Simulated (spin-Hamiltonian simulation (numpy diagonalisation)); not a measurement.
# A muon and two ¹⁹F nuclei

Without an applied field, a muon's spin precesses in the fields of nearby nuclear moments. The curve is computed for a muon at rest with two ¹⁹F nuclei on opposite sides, both 1.04 Å away, averaged over a powder.

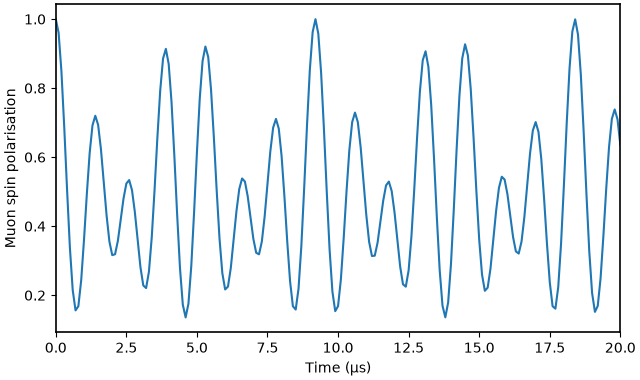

The polarisation first falls to 0.16 at 0.7 µs. Several frequencies overlap in the signal; the strongest parts are near 0.76 and 0.54 MHz. They scale with the dipolar frequency (μ₀/4π) h γ_μ γ_n / r³, 0.320 MHz for the ¹⁹F nuclei, and so with 1/r³: the signal measures the distance to them. For this arrangement of nuclei a share of 0.49 doesn't oscillate.
